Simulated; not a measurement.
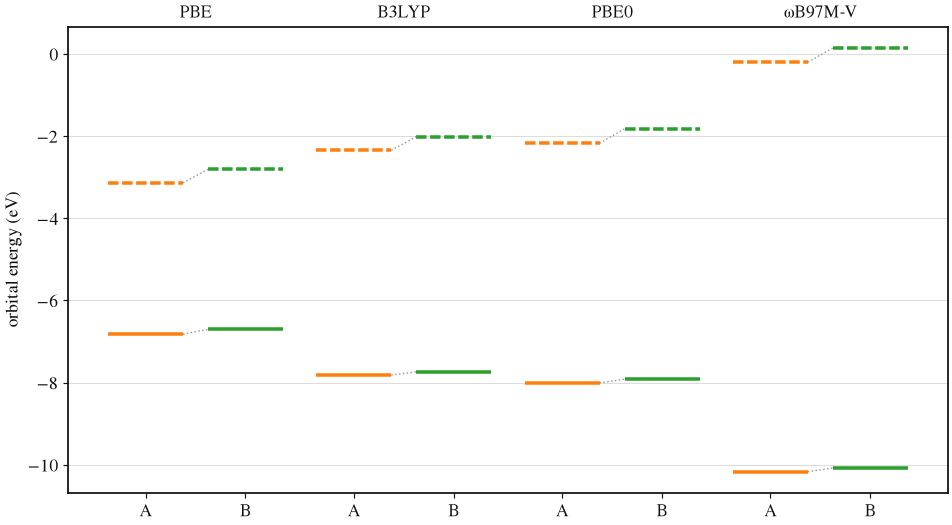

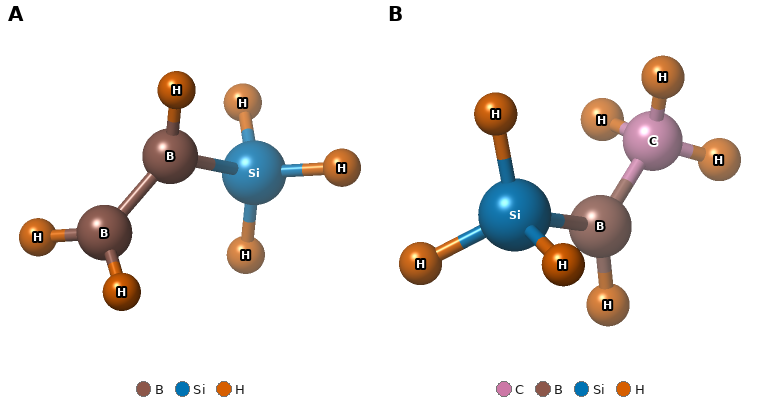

One change: A, B₂SiH₆ (SMILES BB[SiH3]), becomes B, CH₇BSi (SMILES CB[SiH3]). BH₂ on B is replaced by CH₃. HOMO (solid) and LUMO (dashed) computed in def2-TZVPP at PBE0-D4/def2-TZVP geometries, both minima by their frequencies, gas phase. Empty levels above zero depend strongly on the basis.

Q: What does the change do to HOMO and LUMO?

A: PBE: the HOMO rises by 0.12 eV, the LUMO rises by 0.33 eV, and the separation goes from 3.68 to 3.89 eV. B3LYP: the HOMO rises by 0.08 eV, the LUMO rises by 0.33 eV, and the separation goes from 5.47 to 5.72 eV. PBE0: the HOMO rises by 0.09 eV, the LUMO rises by 0.35 eV, and the separation goes from 5.83 to 6.09 eV. ωB97M-V: the HOMO rises by 0.09 eV, the LUMO rises by 0.35 eV, and the separation goes from 9.96 to 10.22 eV.

Q: Do the functionals agree on the effect?

A: They agree on the direction for both levels; the HOMO shift lies between 0.08 and 0.12 eV and the LUMO shift between 0.33 and 0.35 eV, while the separations themselves differ by up to 6.3 eV between functionals.
